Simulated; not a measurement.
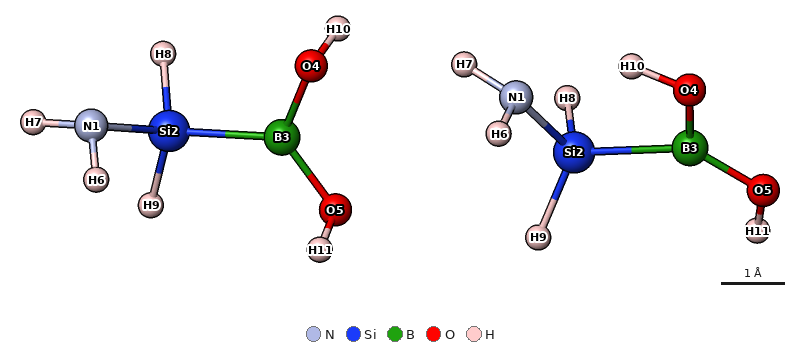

Two geometries of BSiNH₆O₂ (coarse preliminary run), drawn at one scale. One is the start of a relaxation, the other its converged end. The picture is a ball-and-stick view, seen at a tilt.

Computed with RKS PBE-D4/def2-SVP. Set-up: force threshold 0.03 eV/Å; at most 200 steps.

Which geometry has the lower energy?

Answer. The right one is the relaxed one. The start comes from a force field. Over 19 accepted moves (21 points after the start) the energy falls by 47.3 kcal/mol. The largest force component goes from 3.8 to 0.017 eV/Å. The line search rejected the trial steps at points 18, 20 of the run, counted from 0. H10 moves most after the best rigid fit: 2.02 Å. Largest moves by element: H 2.02 Å, N 0.62 Å, O 0.55 Å, Si 0.35 Å, B 0.24 Å. Near-neighbour distances that change, for instance: B3–O4 1.546 → 1.364 Å, Si2–B3 1.946 → 2.051 Å, B3–O5 1.450 → 1.370 Å, N1–Si2 1.848 → 1.792 Å. Among the angles between lasting bonds that change: Si2–N1–H7 103.9° → 116.6°, N1–Si2–B3 109.6° → 97.7°, Si2–B3–O5 121.4° → 131.7°. Among other motions, groups turn about B3–O4 by about 90°, B3–O5 by about 85°, Si2–B3 by about 40°. Cost: 22 s on 4 threads of Arm Neoverse V2 (shared host).
